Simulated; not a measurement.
# F2H6SW: reaction (ligand exchange)

Aim: the minimum-energy path and barrier of the reaction (ligand exchange). The ends are relaxed first, then joined by a nudged elastic band. Meant to form: W1–S8, H10–F2; to break: W1–F2, H10–S8. The start is a guess near the saddle point, from which both ends are pulled out.

All numbers below are computed with an electronic-structure code (RKS r2SCANh/def2-SVP).

## 1. Starting point

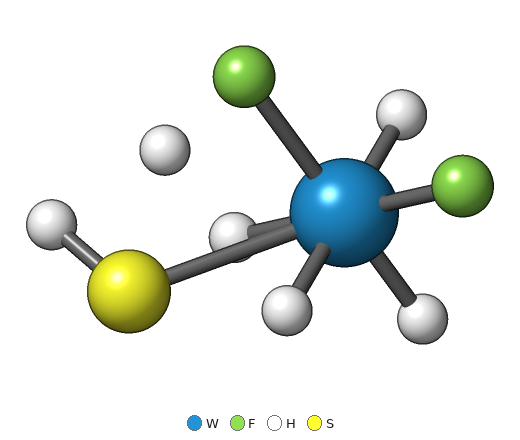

Start, viewed from a chosen angle; tungsten blue, fluorine green, hydrogen white, sulfur yellow.

Coordinates:

```xyz
10

W     0.0000    0.0000    0.0000
F     0.0000    0.0000    2.2000
H     1.7200    0.0000    0.0000
H     0.0000    1.7200    0.0000
F    -1.8500    0.0000    0.0000
H     0.0000   -1.7200    0.0000
H     0.0000    0.0000   -1.7200
S     1.7875    1.8621    0.8577
H     2.8002    1.2341    1.5926
H     0.8719    0.9082    2.0512
```

## 2. Pulling towards end A

Springs on the bonds that form and break draw the guess towards this end; the thresholds are loose.

File input.yaml:

```yaml
crystal:
  periodic: [false, false, false]
  atoms:
    - { symbol: W, position_ang: [0.0, 0.0, 0.0] }
    - { symbol: F, position_ang: [0.0, 0.0, 2.2] }
    - { symbol: H, position_ang: [1.72, 0.0, 0.0] }
    - { symbol: H, position_ang: [0.0, 1.72, 0.0] }
    - { symbol: F, position_ang: [-1.85, 0.0, 0.0] }
    - { symbol: H, position_ang: [0.0, -1.72, 0.0] }
    - { symbol: H, position_ang: [0.0, 0.0, -1.72] }
    - { symbol: S, position_ang: [1.7875, 1.8621, 0.8577] }
    - { symbol: H, position_ang: [2.8002, 1.2341, 1.5926] }
    - { symbol: H, position_ang: [0.8719, 0.9082, 2.0512] }
basis:
  gaussian: { orbitals: def2-SVP }
hamiltonian:
  xc: r2scanh
relax:
  f_tol: 0.15
  max_steps: 25
  restrain:
    - { distance: [0, 7], at: 3.62, k: 30.0 }
    - { distance: [9, 1], at: 2.12, k: 30.0 }
    - { distance: [0, 1], at: 1.85, k: 30.0 }
    - { distance: [9, 7], at: 1.4, k: 30.0 }
```

On the command line:

```console
$ dft run input.yaml --threads 4 --pin off --max-ram 5120MiB --backend cpu --events-out ev --progress --plain --runs-dir out
```

The program printed, shortened:

```text
Warning: RAYON_NUM_THREADS=4 ignored (pool sized by the plan → 4); use --threads N
[...]
Functional definition: r2SCANh
[...]
1138 factors; integrals over basis functions are off by at most 3.6e-4 eV
[...]
mean field -18176.96435244 eV, -667.9911191634 hartree, gradient 4.3e-5 eV, S^2 0.000000; 1 other end points of the search recorded, 0 dependent functions left out
[...]
reference -18176.96437173 eV, -667.9911198720 hartree; 27, 27 occupied and 81, 81 virtual orbitals, 1138 factors
[...]
relax step  11: F+E_penalty+E_count = -18181.99319586 eV  Δ(F+E_penalty+E_count) = -9.223e-2 eV  max|allowed force component| = 8.000e-1 eV/Å  E_restraint = 0.01803145 eV  max|allowed force component, restraints' pulls added| = 2.630e-1 eV/Å  Δτ_max = 0.1984 Å  (37 SCF iters, accepted)
[...]
relax step  12: F+E_penalty+E_count = -18182.02220502 eV  Δ(F+E_penalty+E_count) = -2.901e-2 eV  max|allowed force component| = 7.030e-1 eV/Å  E_restraint = 0.01885002 eV  max|allowed force component, restraints' pulls added| = 1.409e-1 eV/Å  Δτ_max = 0.1994 Å  (33 SCF iters, accepted)
  distance W 0 - S 7 = 3.6132 Å
  distance H 9 - F 1 = 2.1270 Å
  distance W 0 - F 1 = 1.8772 Å
  distance H 9 - S 7 = 1.3795 Å
[...]
1136 factors; integrals over basis functions are off by at most 7.3e-4 eV
```

## 3. More of the same log: pulled along the bonds that form and break, towards end A

Output, continued:

```text
mean field -18182.02596091 eV, -668.1771298435 hartree, gradient 1.5e-5 eV, S^2 0.000000; 0 other end points of the search recorded, 0 dependent functions left out
the calculation of the forces begins
reference -18182.02598003 eV, -668.1771305464 hartree; 27, 27 occupied and 81, 81 virtual orbitals, 1136 factors
relax step  13: F+E_penalty+E_count = -18182.02596091 eV  Δ(F+E_penalty+E_count) = -3.756e-3 eV  max|allowed force component| = 9.478e-1 eV/Å  E_restraint = 0.01445965 eV  max|allowed force component, restraints' pulls added| = 5.575e-1 eV/Å  Δτ_max = 0.1541 Å  (33 SCF iters, accepted)
  distance W 0 - S 7 = 3.6161 Å
  distance H 9 - F 1 = 2.1259 Å
  distance W 0 - F 1 = 1.8775 Å
  distance H 9 - S 7 = 1.3875 Å
these checks for a lower state are left out or cut short: starts, cluster_reference, orbital_swaps, neighbouring_geometries, increment
1135 factors; integrals over basis functions are off by at most 6.2e-4 eV
mean field evaluation 128: about -18182.0423 eV, gradient 1.6e-3 eV
mean field -18182.04228605 eV, -668.1777297814 hartree, gradient 2.2e-5 eV, S^2 0.000000; 0 other end points of the search recorded, 0 dependent functions left out
the calculation of the forces begins
reference -18182.04230521 eV, -668.1777304856 hartree; 27, 27 occupied and 81, 81 virtual orbitals, 1135 factors
relax step  14: F+E_penalty+E_count = -18182.04228605 eV  Δ(F+E_penalty+E_count) = -1.633e-2 eV  max|allowed force component| = 1.014e0 eV/Å  E_restraint = 0.01687041 eV  max|allowed force component, restraints' pulls added| = 5.874e-1 eV/Å  Δτ_max = 0.0974 Å  (33 SCF iters, accepted)
  distance W 0 - S 7 = 3.6120 Å
  distance H 9 - F 1 = 2.1270 Å
  distance W 0 - F 1 = 1.8801 Å
  distance H 9 - S 7 = 1.3896 Å
these checks for a lower state are left out or cut short: starts, cluster_reference, orbital_swaps, neighbouring_geometries, increment
1135 factors; integrals over basis functions are off by at most 6.6e-4 eV
mean field -18182.06846760 eV, -668.1786919358 hartree, gradient 1.1e-5 eV, S^2 0.000000; 0 other end points of the search recorded, 0 dependent functions left out
the calculation of the forces begins
reference -18182.06848676 eV, -668.1786926399 hartree; 27, 27 occupied and 81, 81 virtual orbitals, 1135 factors
relax step  15: F+E_penalty+E_count = -18182.06846760 eV  Δ(F+E_penalty+E_count) = -2.618e-2 eV  max|allowed force component| = 8.903e-1 eV/Å  E_restraint = 0.02286792 eV  max|allowed force component, restraints' pulls added| = 4.857e-1 eV/Å  Δτ_max = 0.0895 Å  (32 SCF iters, accepted)
  distance W 0 - S 7 = 3.6026 Å
  distance H 9 - F 1 = 2.1269 Å
  distance W 0 - F 1 = 1.8790 Å
  distance H 9 - S 7 = 1.3817 Å
these checks for a lower state are left out or cut short: starts, cluster_reference, orbital_swaps, neighbouring_geometries, increment
1135 factors; integrals over basis functions are off by at most 7.1e-4 eV
mean field -18182.08420796 eV, -668.1792703832 hartree, gradient 1.9e-5 eV, S^2 0.000000; 0 other end points of the search recorded, 0 dependent functions left out
the calculation of the forces begins
reference -18182.08422714 eV, -668.1792710879 hartree; 27, 27 occupied and 81, 81 virtual orbitals, 1135 factors
relax step  16: F+E_penalty+E_count = -18182.08420796 eV  Δ(F+E_penalty+E_count) = -1.574e-2 eV  max|allowed force component| = 1.104e0 eV/Å  E_restraint = 0.02134785 eV  max|allowed force component, restraints' pulls added| = 5.874e-1 eV/Å  Δτ_max = 0.1984 Å  (37 SCF iters, accepted)
  distance W 0 - S 7 = 3.6113 Å
  distance H 9 - F 1 = 2.1349 Å
  distance W 0 - F 1 = 1.8812 Å
  distance H 9 - S 7 = 1.3877 Å
these checks for a lower state are left out or cut short: starts, cluster_reference, orbital_swaps, neighbouring_geometries, increment
1134 factors; integrals over basis functions are off by at most 7.5e-4 eV
mean field -18182.09328875 eV, -668.1796040961 hartree, gradient 1.5e-5 eV, S^2 0.000000; 0 other end points of the search recorded, 0 dependent functions left out
the calculation of the forces begins
reference -18182.09330798 eV, -668.1796048026 hartree; 27, 27 occupied and 81, 81 virtual orbitals, 1134 factors
relax step  17: F+E_penalty+E_count = -18182.09328875 eV  Δ(F+E_penalty+E_count) = -9.081e-3 eV  max|allowed force component| = 1.165e0 eV/Å  E_restraint = 0.01694746 eV  max|allowed force component, restraints' pulls added| = 7.994e-1 eV/Å  Δτ_max = 0.1945 Å  (33 SCF iters, accepted)
  distance W 0 - S 7 = 3.6165 Å
  distance H 9 - F 1 = 2.1337 Å
  distance W 0 - F 1 = 1.8786 Å
  distance H 9 - S 7 = 1.3895 Å
these checks for a lower state are left out or cut short: starts, cluster_reference, orbital_swaps, neighbouring_geometries, increment
1134 factors; integrals over basis functions are off by at most 7.9e-4 eV
mean field evaluation 160: about -18182.1198 eV, gradient 1.4e-5 eV
mean field -18182.11983584 eV, -668.1805796836 hartree, gradient 1.4e-5 eV, S^2 0.000000; 0 other end points of the search recorded, 0 dependent functions left out
the calculation of the forces begins
reference -18182.11985504 eV, -668.1805803891 hartree; 27, 27 occupied and 81, 81 virtual orbitals, 1134 factors
relax step  18: F+E_penalty+E_count = -18182.11983584 eV  Δ(F+E_penalty+E_count) = -2.655e-2 eV  max|allowed force component| = 1.065e0 eV/Å  E_restraint = 0.01364299 eV  max|allowed force component, restraints' pulls added| = 4.464e-1 eV/Å  Δτ_max = 0.1313 Å  (34 SCF iters, accepted)
  distance W 0 - S 7 = 3.6103 Å
  distance H 9 - F 1 = 2.1258 Å
  distance W 0 - F 1 = 1.8736 Å
  distance H 9 - S 7 = 1.3850 Å
these checks for a lower state are left out or cut short: starts, cluster_reference, orbital_swaps, neighbouring_geometries, increment
1132 factors; integrals over basis functions are off by at most 8.7e-4 eV
mean field -18182.13996016 eV, -668.1813192389 hartree, gradient 2.0e-5 eV, S^2 0.000000; 0 other end points of the search recorded, 0 dependent functions left out
the calculation of the forces begins
reference -18182.13997934 eV, -668.1813199437 hartree; 27, 27 occupied and 81, 81 virtual orbitals, 1132 factors
relax step  19: F+E_penalty+E_count = -18182.13996016 eV  Δ(F+E_penalty+E_count) = -2.012e-2 eV  max|allowed force component| = 9.956e-1 eV/Å  E_restraint = 0.01979570 eV  max|allowed force component, restraints' pulls added| = 2.847e-1 eV/Å  Δτ_max = 0.2000 Å  (38 SCF iters, accepted)
  distance W 0 - S 7 = 3.6027 Å
  distance H 9 - F 1 = 2.1289 Å
  distance W 0 - F 1 = 1.8736 Å
  distance H 9 - S 7 = 1.3804 Å
these checks for a lower state are left out or cut short: starts, cluster_reference, orbital_swaps, neighbouring_geometries, increment
1132 factors; integrals over basis functions are off by at most 8.0e-4 eV
mean field -18182.15110573 eV, -668.1817288307 hartree, gradient 1.1e-5 eV, S^2 0.000000; 0 other end points of the search recorded, 0 dependent functions left out
the calculation of the forces begins
reference -18182.15112485 eV, -668.1817295335 hartree; 27, 27 occupied and 81, 81 virtual orbitals, 1132 factors
relax step  20: F+E_penalty+E_count = -18182.15110573 eV  Δ(F+E_penalty+E_count) = -1.115e-2 eV  max|allowed force component| = 8.770e-1 eV/Å  E_restraint = 0.01915881 eV  max|allowed force component, restraints' pulls added| = 2.144e-1 eV/Å  Δτ_max = 0.2000 Å  (38 SCF iters, accepted)
  distance W 0 - S 7 = 3.6046 Å
  distance H 9 - F 1 = 2.1302 Å
  distance W 0 - F 1 = 1.8744 Å
  distance H 9 - S 7 = 1.3816 Å
these checks for a lower state are left out or cut short: starts, cluster_reference, orbital_swaps, neighbouring_geometries, increment
1132 factors; integrals over basis functions are off by at most 8.0e-4 eV
mean field -18182.14436017 eV, -668.1814809362 hartree, gradient 2.3e-5 eV, S^2 0.000000; 0 other end points of the search recorded, 0 dependent functions left out
the calculation of the forces begins
reference -18182.14437929 eV, -668.1814816390 hartree; 27, 27 occupied and 81, 81 virtual orbitals, 1132 factors
relax step  21: F+E_penalty+E_count = -18182.14436017 eV  Δ(F+E_penalty+E_count) = +6.746e-3 eV  max|allowed force component| = 8.811e-1 eV/Å  E_restraint = 0.01762209 eV  max|allowed force component, restraints' pulls added| = 1.900e-1 eV/Å  Δτ_max = 0.0835 Å  (31 SCF iters, rejected (line search))
  distance W 0 - S 7 = 3.6039 Å
  distance H 9 - F 1 = 2.1268 Å
  distance W 0 - F 1 = 1.8718 Å
  distance H 9 - S 7 = 1.3802 Å
these checks for a lower state are left out or cut short: starts, cluster_reference, orbital_swaps, neighbouring_geometries, increment
1132 factors; integrals over basis functions are off by at most 8.1e-4 eV
mean field -18182.15741197 eV, -668.1819605811 hartree, gradient 2.4e-5 eV, S^2 0.000000; 0 other end points of the search recorded, 0 dependent functions left out
the calculation of the forces begins
reference -18182.15743112 eV, -668.1819612847 hartree; 27, 27 occupied and 81, 81 virtual orbitals, 1132 factors
relax step  22: F+E_penalty+E_count = -18182.15741197 eV  Δ(F+E_penalty+E_count) = -6.306e-3 eV  max|allowed force component| = 9.150e-1 eV/Å  E_restraint = 0.01895158 eV  max|allowed force component, restraints' pulls added| = 5.213e-2 eV/Å  Δτ_max = 0.0404 Å  (33 SCF iters, accepted)
  distance W 0 - S 7 = 3.6050 Å
  distance H 9 - F 1 = 2.1295 Å
  distance W 0 - F 1 = 1.8742 Å
  distance H 9 - S 7 = 1.3810 Å
1132 factors; integrals over basis functions are off by at most 8.1e-4 eV
mean field evaluation 192: about -18182.1574 eV, gradient 2.4e-5 eV
mean field -18182.15741197 eV, -668.1819605811 hartree, gradient 2.4e-5 eV, S^2 0.000000; 1 other end points of the search recorded, 0 dependent functions left out
the calculation of the forces begins
reference -18182.15743112 eV, -668.1819612847 hartree; 27, 27 occupied and 81, 81 virtual orbitals, 1132 factors
Total energy: -18182.15743112 eV, -668.1819612847 hartree
Atom 0 at     0.012391     0.033698     0.092631 Å, force    -0.251525     0.561273    -0.299709 eV/Å
Atom 1 at     0.989224    -0.557389     1.578956 Å, force     0.317574    -0.450509     0.449428 eV/Å
Atom 2 at     0.876640    -1.223575    -0.588366 Å, force    -0.019369    -0.006505     0.006360 eV/Å
Atom 3 at     1.006809     0.541944    -1.166783 Å, force     0.001478     0.005449     0.004337 eV/Å
Atom 4 at    -1.687332     0.829087    -0.001178 Å, force     0.008489    -0.010657    -0.006716 eV/Å
Atom 5 at    -0.707321    -1.448267    -0.047874 Å, force     0.024295     0.000672     0.005157 eV/Å
Atom 6 at    -0.478347    -0.520736    -1.402053 Å, force     0.015506     0.011165     0.015125 eV/Å
Atom 7 at     1.333208     2.547399     2.313635 Å, force    -0.081551    -0.914961    -0.158162 eV/Å
Atom 8 at     2.460985     2.585787     1.573311 Å, force    -0.002579    -0.005229     0.025026 eV/Å
Atom 9 at     1.523345     1.216451     2.629220 Å, force    -0.012319     0.809303    -0.040845 eV/Å
Dipole moment:     0.383289     0.285666     0.249709 e Å
```

Wall time 88 s (4 threads of Intel Xeon Platinum 8259CL at 2.50GHz (Skylake/Cascade Lake), shared host); peak memory 0.34 GiB.

The steps of the relaxation:

| step | energy from step 1 (eV) | largest force component (eV/Å) |
| --- | --- | --- |
| 1 | 0.0000 | 4.7369 |
| 2 | -0.1682 | 4.8630 |
| 3 | -0.8983 | 3.8887 |
| 4 | -2.0855 | 2.5108 |
| 5 | -3.5692 | 1.5721 |
| 6 | -4.4355 | 1.3737 |
| 7 | -4.7417 | 0.9314 |
| 8 | -4.8213 | 1.0962 |
| 9 | -4.8749 | 1.8479 |
| 10 | -4.9366 | 1.1233 |
| 11 | -5.0288 | 0.8000 |
| 12 | -5.0579 | 0.7030 |
| 13 | -5.0616 | 0.9478 |
| 14 | -5.0779 | 1.0142 |
| 15 | -5.1041 | 0.8903 |
| 16 | -5.1199 | 1.1043 |
| 17 | -5.1289 | 1.1654 |
| 18 | -5.1555 | 1.0650 |
| 19 | -5.1756 | 0.9956 |
| 20 | -5.1868 | 0.8770 |
| 21x | -5.1800 | 0.8811 |
| 22 | -5.1931 | 0.9150 |

Step 1 is the start. 1 step was tried and not accepted (21; marked x where the table lists them). Energies and forces in the table leave out the springs, which the log lists apart; the run stops on the force with the springs' pull added.

After: Bond lengths: W1–F2 1.874 Å, W1–H3 1.671 Å, W1–H4 1.683 Å, W1–F5 1.879 Å, W1–H6 1.653 Å, W1–H7 1.668 Å, S8–H9 1.350 Å, S8–H10 1.381 Å. Angles (14 of 16 angles, heavy atoms first): F2–W1–F5 130.1°, F2–W1–H3 79.4°, F2–W1–H4 112.4°, F2–W1–H6 90.7°, F2–W1–H7 139.4°, H3–W1–F5 140.0°, H4–W1–F5 111.7°, F5–W1–H6 88.9°, F5–W1–H7 80.2°, H3–W1–H4 67.5°, H3–W1–H6 61.1°, H3–W1–H7 62.4°, H4–W1–H6 117.7°, H4–W1–H7 66.7°.

Pairs that crossed the distance rule for bonds on the way: came closer S8–H10; moved apart W1–S8.

## 4. End point A

It starts where the restrained run ended.

File input.yaml:

```yaml
crystal:
  periodic: [false, false, false]
  atoms:
    - { symbol: W, position_ang: [0.012391, 0.033698, 0.092631] }
    - { symbol: F, position_ang: [0.989224, -0.557389, 1.578956] }
    - { symbol: H, position_ang: [0.87664, -1.223575, -0.588366] }
    - { symbol: H, position_ang: [1.006809, 0.541944, -1.166783] }
    - { symbol: F, position_ang: [-1.687332, 0.829087, -0.001178] }
    - { symbol: H, position_ang: [-0.707321, -1.448267, -0.047874] }
    - { symbol: H, position_ang: [-0.478347, -0.520736, -1.402053] }
    - { symbol: S, position_ang: [1.333208, 2.547399, 2.313635] }
    - { symbol: H, position_ang: [2.460985, 2.585787, 1.573311] }
    - { symbol: H, position_ang: [1.523345, 1.216451, 2.62922] }
basis:
  gaussian: { orbitals: def2-SVP }
hamiltonian:
  xc: r2scanh
relax:
  f_tol: 0.03
  max_steps: 50
```

On the command line:

```console
$ dft run input.yaml --threads 4 --pin off --max-ram 5120MiB --backend cpu --events-out ev --progress --plain --runs-dir out
```

The program printed, shortened:

```text
Warning: RAYON_NUM_THREADS=4 ignored (pool sized by the plan → 4); use --threads N
[...]
Functional definition: r2SCANh
[...]
1136 factors; integrals over basis functions are off by at most 3.1e-4 eV
[...]
mean field -18182.15740560 eV, -668.1819603469 hartree, gradient 5.8e-5 eV, S^2 0.000000; 0 other end points of the search recorded, 0 dependent functions left out
[...]
relax step  19: F+E_penalty+E_count = -18182.57988454 eV  Δ(F+E_penalty+E_count) = -5.644e-4 eV  max|allowed force component| = 8.263e-2 eV/Å  Δτ_max = 0.0280 Å  (32 SCF iters, accepted)
[...]
relax step  24: F+E_penalty+E_count = -18182.58061576 eV  Δ(F+E_penalty+E_count) = +7.882e-4 eV  max|allowed force component| = 6.313e-2 eV/Å  Δτ_max = 0.0391 Å  (32 SCF iters, rejected (line search))
relax step  25: F+E_penalty+E_count = -18182.58205352 eV  Δ(F+E_penalty+E_count) = -6.495e-4 eV  max|allowed force component| = 5.118e-2 eV/Å  Δτ_max = 0.0196 Å  (32 SCF iters, accepted)
[...]
```

(Continued in part 2 of 4.)
